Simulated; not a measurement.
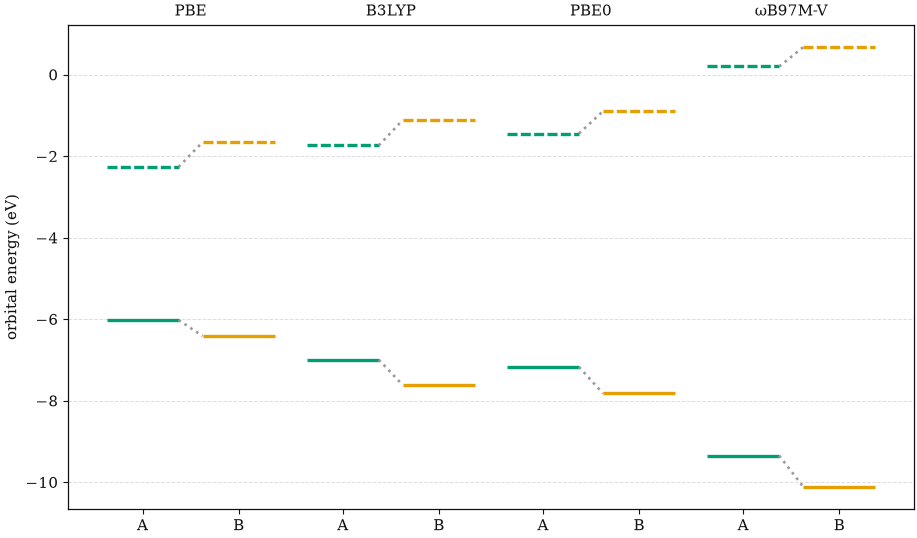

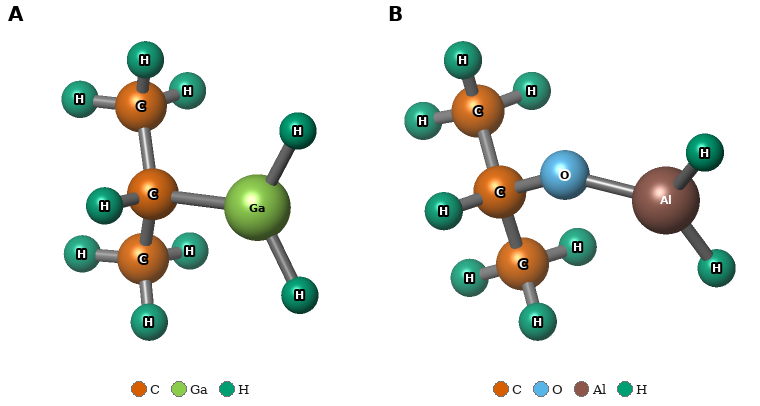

One change: A, C₃H₉Ga (SMILES C[CH](C)[GaH2]), becomes B, C₃H₉AlO (SMILES CC(C)[O][AlH2]). GaH₂ on C is replaced by AlH₂O (bound through O). HOMO (solid) and LUMO (dashed) computed in def2-TZVPP at PBE0-D4/def2-TZVP geometries, both minima by their frequencies, gas phase. Empty levels above zero depend strongly on the basis.

Q: What does the change do to HOMO and LUMO?

A: PBE: the HOMO falls by 0.39 eV, the LUMO rises by 0.61 eV, and the separation goes from 3.76 to 4.76 eV. B3LYP: the HOMO falls by 0.62 eV, the LUMO rises by 0.63 eV, and the separation goes from 5.26 to 6.51 eV. PBE0: the HOMO falls by 0.65 eV, the LUMO rises by 0.55 eV, and the separation goes from 5.73 to 6.93 eV. ωB97M-V: the HOMO falls by 0.77 eV, the LUMO rises by 0.47 eV, and the separation goes from 9.55 to 10.79 eV.

Q: Do the functionals agree on the effect?

A: They agree on the direction for both levels; the HOMO shift lies between −0.77 and −0.39 eV and the LUMO shift between 0.47 and 0.63 eV, while the separations themselves differ by up to 6.0 eV between functionals.

Known limits of this run: one conformer of each flexible molecule.
